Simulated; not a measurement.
# Pd: geometry relaxation

Pd (1 atom in the cell), computed with DFT, PBE, PAW with the program's default frozen-core files, scalar-relativistic, no spin polarisation.

The structure was built on a prototype by a generator; it need not be a known phase. It belongs to a series of runs on one base structure; here: cell relaxed at zero pressure.

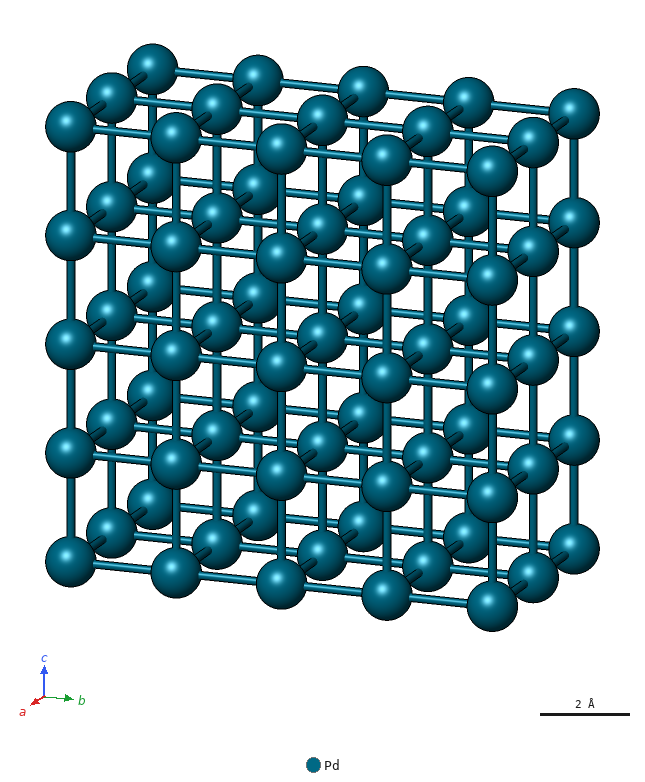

The starting structure (ball-and-stick view of the cell of the calculation, repeated 2 × 4 × 4, seen slightly off an axis).

**The input**
```yaml
crystal:
  lattice:
    - [2.5510445548, 0.0, 0.0]
    - [0.0, 2.5510445548, 0.0]
    - [0.0, 0.0, 2.5510445548]
  atoms:
    - { symbol: Pd, position: [0.0, 0.0, 0.0] }
kpoints:
  mp_grid: { grid: [15, 15, 15] }
scf:
  occupations: { method: fermi_dirac, width: 0.08 }
hamiltonian:
  xc: pbe
  pseudopotentials: { kind: paw }
output:
  forces: true
  stress: true
relax:
  f_tol: 0.005
  max_steps: 40
  cell: {}
```

Launched with:
```bash
dft run input.yaml --threads 1 --pin off --max-ram 2048MiB --backend cpu --events-out ev --progress --plain --runs-dir out
```

**What the program printed**
```
Engine: dft, x86_64-unknown-linux-gnu
Pseudopotentials: kind: paw
Pseudopotential: Pd, paw, valence charge 18, recommended cutoff 420 eV (normal), Pd.paw
Functional definition: PBE
  parameter kappa = 0.804
  parameter beta = 0.06672455060314922
  exchange = pbe_x(kappa = kappa, mu = beta*pi^2/3)
  correlation = pbe_c(beta = beta)
Crystal: 1 atoms, lattice volume = 16.602 Å³
Basis set: ecut = 420 eV, 341 PW (Γ), exchange–correlation on 36×36×36 points (8 copies of the dense FFT grid, shifted against one another)
Bands: 13, of which v1, the nominal top of the filled ones, is band 9 counted from 1 (8 counted from 0)
Symmetry: 48 space group operations
Space group: Pm-3m (ITA 221), of the structure as read, at distance tolerance 2.6e-5 Å
k-points: 120 of 3375
Non-local potential: Pd, projectors of the file, l = 0: 2, l = 1: 2, l = 2: 2, l = 3: 1
PAW form: soft (Blöchl's): semilocal exchange-correlation on the pseudo side does not see the compensation charge
PAW one-centre angular grid: Pd, 590 points (default); XC on 64 Gauss nodes
Initial density: superposition of atomic densities (neutral atoms: chi_scale 0, normalization atom), corrected by the library's trained network
Initial wavefunctions: pseudopotential atomic-orbital guess
Functional: x = pbe(κ = 0.804, μ = 0.2195149727645171), c = pbe(β = 0.06672455060314922)
SCF iter   1: F=—  HF=-6972.320447 eV  |F-HF|=—  |Δ(HF+E_count)|=         —  Δρ=4.92e-3  dr2=2.02e-3  ethr=1.77e-3  ⟨swp⟩=5.0  Hψ=8947  notcnv=0
preconditioner: auto → none  [metal: Δε(μ)=0.026 eV  Ē_g=13.550 eV  σ=0.080 eV  W_gap=0.08  n_scr=6 (ndim 8)  ℏωp=28.8 eV  f_vac=0.000  D(μ)=1.35/eV (n_scr^D=18)  sad-step TF]
SCF iter   2: F=—  HF=-6972.319984 eV  |F-HF|=—  |Δ(HF+E_count)|=   4.63e-4  Δρ=2.17e-3  dr2=2.27e-4  ethr=1.12e-5  ⟨swp⟩=1.1  Hψ=2549  notcnv=0
SCF iter   3: F=—  HF=-6972.320034 eV  |F-HF|=—  |Δ(HF+E_count)|=   5.01e-5  Δρ=6.36e-4  dr2=4.32e-5  ethr=1.26e-6  ⟨swp⟩=1.2  Hψ=1579  notcnv=0
SCF iter   4: F=—  HF=-6972.320053 eV  |F-HF|=—  |Δ(HF+E_count)|=   1.84e-5  Δρ=8.36e-5  dr2=3.30e-7  ethr=2.40e-7  ⟨swp⟩=2.3  Hψ=2104  notcnv=0
iter 5 did not close the SCF: its close was put off for the readings that it lacked (scf_convergence_deferred on its scf_iter line)
SCF iter   5: F=-6972.320053 eV  HF=-6972.320053 eV  |F-HF|=7.89e-9  |Δ(HF+E_count)|=   6.36e-7  Δρ=1.15e-5  dr2=1.52e-8  ethr=1.83e-9  ⟨swp⟩=2.1  Hψ=2385  notcnv=0
SCF iter   6: F=-6972.320053 eV  HF=-6972.320053 eV  |F-HF|=1.76e-10  |Δ(HF+E_count)|=   3.95e-9  Δρ=2.87e-6  dr2=8.70e-10  ethr=8.43e-11  ⟨swp⟩=2.0  Hψ=4501  notcnv=0
SCF 1 converged in 6 iterations: F = -6972.320053 eV  dr2 = 8.70e-10
  greatest PAW one-centre occupation: 0.999 electrons in one spin orbital (limit 2), on the Pd atom at site 0 (counted from 0), in its partial waves of l = 0
relax step   1: F+E_penalty+E_count = -6972.32005326 eV  Δ(F+E_penalty+E_count) = +0.000e0 eV  max|allowed force component| = 0.000e0 eV/Å  Δτ_max = 0.0000 Å  P = +10.853 GPa  Ω = 16.602 Å³  (6 SCF iters, dr2 threshold 1.00e-7 eV, accepted)
Crystal: 1 atoms, lattice volume = 18.173 Å³
Basis set: ecut = 420 eV, 365 PW (Γ), exchange–correlation on 36×36×36 points (8 copies of the dense FFT grid, shifted against one another)
Initial density: handed on by an earlier stage of this run
Initial wavefunctions: those handed on with the density
iter 1 solved again at ethr=6.69e-5 eV; its pass at ethr=3.10e-3 eV (dr2=1.20e-2 eV) is discarded
SCF iter   1: F=—  HF=-6972.360058 eV  |F-HF|=—  |Δ(HF+E_count)|=         —  Δρ=7.77e-3  dr2=1.22e-2  ethr=6.69e-5  ⟨swp⟩=1.0  Hψ=11532  notcnv=0
preconditioner: auto → none  [metal: Δε(μ)=0.008 eV  Ē_g=12.720 eV  σ=0.080 eV  W_gap=0.02  n_scr=6 (ndim 8)  ℏωp=27.5 eV  f_vac=0.000  D(μ)=1.43/eV (n_scr^D=18)]
SCF iter   2: F=—  HF=-6972.358283 eV  |F-HF|=—  |Δ(HF+E_count)|=   1.78e-3  Δρ=5.83e-3  dr2=3.43e-3  ethr=6.69e-5  ⟨swp⟩=2.0  Hψ=2491  notcnv=0
SCF iter   3: F=—  HF=-6972.357464 eV  |F-HF|=—  |Δ(HF+E_count)|=   8.19e-4  Δρ=1.91e-3  dr2=4.20e-4  ethr=1.90e-5  ⟨swp⟩=2.2  Hψ=2243  notcnv=0
SCF iter   4: F=—  HF=-6972.357420 eV  |F-HF|=—  |Δ(HF+E_count)|=   4.35e-5  Δρ=3.75e-4  dr2=1.35e-5  ethr=2.34e-6  ⟨swp⟩=1.0  Hψ=1571  notcnv=0
SCF iter   5: F=—  HF=-6972.357404 eV  |F-HF|=—  |Δ(HF+E_count)|=   1.68e-5  Δρ=3.89e-5  dr2=1.08e-7  ethr=7.48e-8  ⟨swp⟩=1.8  Hψ=2341  notcnv=0
SCF iter   6: F=-6972.357404 eV  HF=-6972.357404 eV  |F-HF|=1.74e-10  |Δ(HF+E_count)|=   5.68e-8  Δρ=2.49e-6  dr2=6.24e-10  ethr=5.56e-10  ⟨swp⟩=3.7  Hψ=4430  notcnv=0
SCF 2 converged in 6 iterations: F = -6972.357404 eV  dr2 = 6.24e-10
relax step   2: F+E_penalty+E_count = -6972.35740377 eV  Δ(F+E_penalty+E_count) = -3.735e-2 eV  max|allowed force component| = 0.000e0 eV/Å  Δτ_max = 0.0000 Å  P = -1.927 GPa  Ω = 18.173 Å³  energy of the carried Pulay correction = -6.880e-4 eV  (6 SCF iters, dr2 threshold 1.00e-7 eV, accepted)
Crystal: 1 atoms, lattice volume = 17.918 Å³
iter 1 solved again at ethr=1.66e-6 eV; its pass at ethr=3.10e-3 eV (dr2=2.98e-4 eV) is discarded
SCF iter   1: F=—  HF=-6972.359388 eV  |F-HF|=—  |Δ(HF+E_count)|=         —  Δρ=1.28e-3  dr2=3.30e-4  ethr=1.66e-6  ⟨swp⟩=2.0  Hψ=10591  notcnv=0
preconditioner: auto → none  [metal: Δε(μ)=0.004 eV  Ē_g=12.804 eV  σ=0.080 eV  W_gap=0.01  n_scr=6 (ndim 8)  ℏωp=27.7 eV  f_vac=0.000  D(μ)=1.44/eV (n_scr^D=18)]
SCF iter   2: F=—  HF=-6972.359338 eV  |F-HF|=—  |Δ(HF+E_count)|=   4.93e-5  Δρ=9.49e-4  dr2=9.21e-5  ethr=1.66e-6  ⟨swp⟩=2.0  Hψ=2157  notcnv=0
SCF iter   3: F=—  HF=-6972.359306 eV  |F-HF|=—  |Δ(HF+E_count)|=   3.21e-5  Δρ=3.05e-4  dr2=9.54e-6  ethr=5.12e-7  ⟨swp⟩=2.2  Hψ=2259  notcnv=0
SCF iter   4: F=—  HF=-6972.359305 eV  |F-HF|=—  |Δ(HF+E_count)|=   1.11e-6  Δρ=4.87e-5  dr2=1.83e-7  ethr=5.30e-8  ⟨swp⟩=1.0  Hψ=1567  notcnv=0
SCF iter   5: F=-6972.359305 eV  HF=-6972.359305 eV  |F-HF|=7.77e-10  |Δ(HF+E_count)|=   3.40e-8  Δρ=4.09e-6  dr2=9.36e-10  ethr=5.56e-10  ⟨swp⟩=3.9  Hψ=4460  notcnv=0
SCF 3 converged in 5 iterations: F = -6972.359305 eV  dr2 = 9.36e-10
relax step   3: F+E_penalty+E_count = -6972.35930526 eV  Δ(F+E_penalty+E_count) = -1.901e-3 eV  max|allowed force component| = 0.000e0 eV/Å  Δτ_max = 0.0000 Å  P = -0.296 GPa  Ω = 17.918 Å³  energy of the carried Pulay correction = -5.803e-4 eV  (5 SCF iters, dr2 threshold 1.00e-7 eV, accepted)
Crystal: 1 atoms, lattice volume = 17.875 Å³
iter 1 solved again at ethr=4.27e-8 eV; its pass at ethr=3.10e-3 eV (dr2=7.69e-6 eV) is discarded
SCF iter   1: F=—  HF=-6972.359375 eV  |F-HF|=—  |Δ(HF+E_count)|=         —  Δρ=2.18e-4  dr2=9.44e-6  ethr=4.27e-8  ⟨swp⟩=2.2  Hψ=10236  notcnv=0
preconditioner: auto → none  [metal: Δε(μ)=0.004 eV  Ē_g=12.833 eV  σ=0.080 eV  W_gap=0.01  n_scr=6 (ndim 8)  ℏωp=27.8 eV  f_vac=0.000  D(μ)=1.43/eV (n_scr^D=18)]
SCF iter   2: F=—  HF=-6972.359365 eV  |F-HF|=—  |Δ(HF+E_count)|=   9.58e-6  Δρ=1.62e-4  dr2=2.63e-6  ethr=4.27e-8  ⟨swp⟩=2.0  Hψ=2167  notcnv=0
SCF iter   3: F=—  HF=-6972.359364 eV  |F-HF|=—  |Δ(HF+E_count)|=   6.53e-7  Δρ=5.24e-5  dr2=2.85e-7  ethr=1.46e-8  ⟨swp⟩=2.3  Hψ=2296  notcnv=0
SCF iter   4: F=-6972.359364 eV  HF=-6972.359364 eV  |F-HF|=6.71e-10  |Δ(HF+E_count)|=   2.74e-8  Δρ=9.05e-6  dr2=6.49e-9  ethr=5.56e-10  ⟨swp⟩=3.5  Hψ=4329  notcnv=0
SCF 4 converged in 4 iterations: F = -6972.359364 eV  dr2 = 6.49e-9
relax step   4: F+E_penalty+E_count = -6972.35936443 eV  Δ(F+E_penalty+E_count) = -5.917e-5 eV  max|allowed force component| = 0.000e0 eV/Å  Δτ_max = 0.0000 Å  P = -0.007 GPa  Ω = 17.875 Å³  energy of the carried Pulay correction = -5.620e-4 eV  (4 SCF iters, dr2 threshold 1.00e-7 eV, accepted)
Initial wavefunctions: pseudopotential atomic-orbital guess (no wavefunctions were taken with the density)
iter 1 solved again at ethr=1.67e-8 eV; its pass at ethr=3.10e-3 eV (dr2=3.01e-6 eV) is discarded
SCF iter   1: F=—  HF=-6972.359583 eV  |F-HF|=—  |Δ(HF+E_count)|=         —  Δρ=4.73e-4  dr2=1.27e-6  ethr=1.67e-8  ⟨swp⟩=2.9  Hψ=12636  notcnv=0
preconditioner: auto → none  [metal: Δε(μ)=0.004 eV  Ē_g=12.834 eV  σ=0.080 eV  W_gap=0.01  n_scr=6 (ndim 8)  ℏωp=27.8 eV  f_vac=0.000  D(μ)=1.43/eV (n_scr^D=18)]
SCF iter   2: F=—  HF=-6972.359709 eV  |F-HF|=—  |Δ(HF+E_count)|=   1.26e-4  Δρ=2.36e-4  dr2=3.35e-7  ethr=7.08e-9  ⟨swp⟩=2.0  Hψ=2534  notcnv=0
SCF iter   3: F=—  HF=-6972.359752 eV  |F-HF|=—  |Δ(HF+E_count)|=   4.36e-5  Δρ=4.83e-5  dr2=2.86e-7  ethr=1.86e-9  ⟨swp⟩=2.0  Hψ=2132  notcnv=0
SCF iter   4: F=—  HF=-6972.359753 eV  |F-HF|=—  |Δ(HF+E_count)|=   4.98e-7  Δρ=9.92e-6  dr2=1.43e-9  ethr=1.59e-9  ⟨swp⟩=2.2  Hψ=2209  notcnv=0
SCF iter   5: F=—  HF=-6972.359753 eV  |F-HF|=—  |Δ(HF+E_count)|=   6.72e-8  Δρ=7.48e-7  dr2=8.34e-11  ethr=7.96e-12  ⟨swp⟩=2.2  Hψ=2513  notcnv=0
SCF iter   6: F=-6972.359753 eV  HF=-6972.359753 eV  |F-HF|=1.82e-12  |Δ(HF+E_count)|=  7.46e-11  Δρ=7.80e-8  dr2=9.49e-14  ethr=1.00e-12  ⟨swp⟩=5.0  Hψ=5954  notcnv=0
SCF 5 converged in 6 iterations: F = -6972.359753 eV  dr2 = 9.49e-14
relax step   5: F+E_penalty+E_count = -6972.35975281 eV  Δ(F+E_penalty+E_count) = -3.884e-4 eV  max|allowed force component| = 0.000e0 eV/Å  Δτ_max = 0.0000 Å  P = -0.042 GPa  Ω = 17.875 Å³  stress off target by 4.22e-2 GPa  SCF on the basis re-selected at this cell (its energy is not comparable with the rows above)  (6 SCF iters)
```

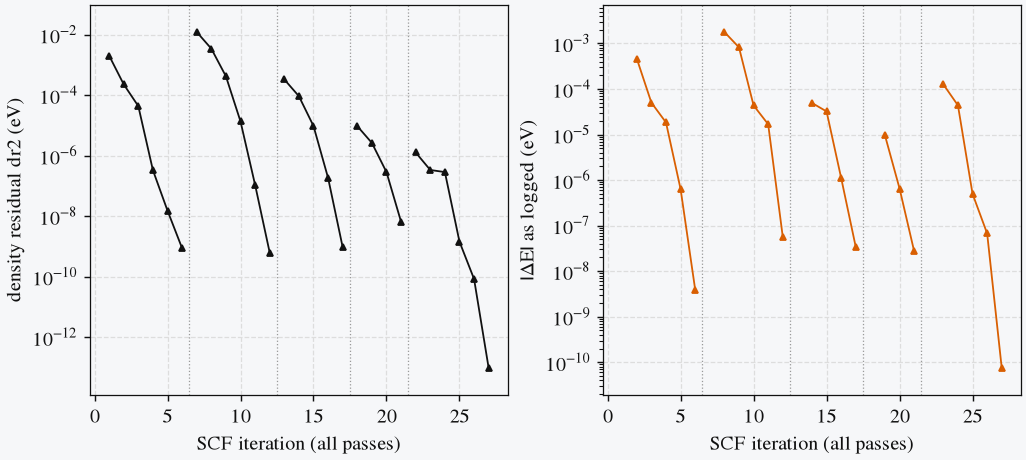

Convergence of the self-consistent field: density residual dr2 and size of the energy change against the SCF iteration. The dotted lines part the SCF passes of the relaxation: geometry steps, rejected trials and re-solves on a re-selected basis. The 5 passes take 4 to 6 iterations each, 27 in all.

```
basis re-selected at this cell: Δ(F+E_penalty+E_count) = -3.884e-4 eV, ΔP = -0.036 GPa vs the last step (what re-selecting the basis moved, of the pressure what is left beyond the Pulay correction that the steps carried, after the strain that the cell walked since its last selection, with what the two solves' SCF thresholds leave and, on support functions, any second-order correction that the steps lacked; it is no measure of the basis error at this ecutwfc). This SCF's stress stands 4.22e-2 GPa from its target on what of the cell is left free (relax.cell.stress_tol is 5.00e-2 GPa) and its largest allowed force component is 0.00e0 eV/Å (relax.f_tol is 5.00e-3 eV/Å): within both
SCF converged after 6 iterations
Free energy (F): -6972.359753 eV
Harris-Foulkes:  -6972.359753 eV  (|F-HF|=1.82e-12)
Internal energy: -6972.329990 eV  (E = F + TS)
E sigma→0 (E₀):  -6972.344871 eV
Entropy (-TS):   -0.029763 eV (-29.763 meV/atom)
Fermi energy:    15.424818 eV
--- Per-component energies (eV) ---
  E_band       = -210.264789
  E_kinetic    = 514.057613
  E_local      = -2106.945509  (includes V_loc(G=0)·N_el)
  E_nonlocal   = 217.811048
  E_hartree    = 853.000740
  E_xc         = -167.951463
  E_vxc        = -210.590535  (∫ρ·V_xc dr)
  E_paw        = -3750.905143  (= ΣΔE_a)
  E_vpaw       = -330.599085  (= ΣTr[D̂ρ^β])
  E_aug_tail   = 0.000193  (compensation charges beyond the density's cutoff)
  E_ewald      = -2531.397469
  E_smearing   = -0.029763  (= −TS)
  E_closure    = -0.000000  (closes the sum)
  Σ components = -6972.359753   (vs F -6972.359753, Δ=0.00e0)
--- Forces (eV/Å), atoms counted from 1 ---
  atom   1  Pd    -0.00000000    -0.00000000    -0.00000000
  max |Σ_I F_I| component: 3.08e-33 eV/Å
--- Stress (GPa, compression-positive) ---
       -0.042239       0.000000      -0.000000
        0.000000      -0.042239       0.000000
        0.000000       0.000000      -0.042239
  P = ⅓ Tr σ = -0.0422 GPa (-0.422 kbar)
--- Relaxed structure (4 steps of the walk, 4 accepted, 1 SCFs on fresh bases) ---
  F+E_penalty+E_count = -6972.35975281 eV   max|allowed force component| = 0.000e0 eV/Å   (the final SCF, on the basis selected at the relaxed cell)
  cell:  # Å, volume = 17.8745 Å³
    - [2.61463665353898, -2.808647835564719e-34, 0.0]
    - [-2.808647835564719e-34, 2.61463665353898, 0.0]
    - [0.0, 0.0, 2.61463665353898]
  atoms:
    - { symbol: Pd, position: [0.0, 0.0, 0.0] }
```

**Trajectory as extended XYZ (Å, eV, eV/Å), 5 frames, from step=1 to step=5**
```
1
Lattice="2.5510 0.0000 0.0000 0.0000 2.5510 0.0000 0.0000 0.0000 2.5510" Properties=species:S:1:pos:R:3:forces:R:3 step=1 energy=-6972.32005 pressure_GPa=10.85
Pd    0.0000    0.0000    0.0000    0.0000   0.0000   0.0000
1
Lattice="2.6291 0.0000 0.0000 0.0000 2.6291 0.0000 0.0000 0.0000 2.6291" Properties=species:S:1:pos:R:3:forces:R:3 step=2 energy=-6972.35740 pressure_GPa=-1.93
Pd    0.0000    0.0000    0.0000    0.0000   0.0000   0.0000
1
Lattice="2.6167 0.0000 0.0000 0.0000 2.6167 0.0000 0.0000 0.0000 2.6167" Properties=species:S:1:pos:R:3:forces:R:3 step=3 energy=-6972.35930 pressure_GPa=-0.30
Pd    0.0000    0.0000    0.0000    0.0000   0.0000   0.0000
1
Lattice="2.6146 0.0000 0.0000 0.0000 2.6146 0.0000 0.0000 0.0000 2.6146" Properties=species:S:1:pos:R:3:forces:R:3 step=4 energy=-6972.35936 pressure_GPa=-0.01
Pd    0.0000    0.0000    0.0000    0.0000   0.0000   0.0000
1
Lattice="2.6146 0.0000 0.0000 0.0000 2.6146 0.0000 0.0000 0.0000 2.6146" Properties=species:S:1:pos:R:3:forces:R:3 step=5 energy=-6972.35975 pressure_GPa=-0.04
Pd    0.0000    0.0000    0.0000    0.0000   0.0000   0.0000
```

**Results in brief**

- outcome: converged
- space group (tolerance 0.01 Å): Pm-3m (221)
- electrons treated: 18
- free energy: −6972.3598 eV
- Fermi energy: 15.425 eV
- pressure: −0.04 GPa
- final volume: 17.87 Å³
- largest force (length of the vector) at the end: under 0.001 eV/Å
- final cell: a = 2.615 Å, b = 2.615 Å, c = 2.615 Å, α = 90.00°, β = 90.00°, γ = 90.00°
- hardware: 1 thread of Intel Xeon @ 2.50GHz (Skylake/Cascade Lake), 64 GiB of memory available, shared host
- wall time: 7.1 s
- peak memory: 0.36 GiB
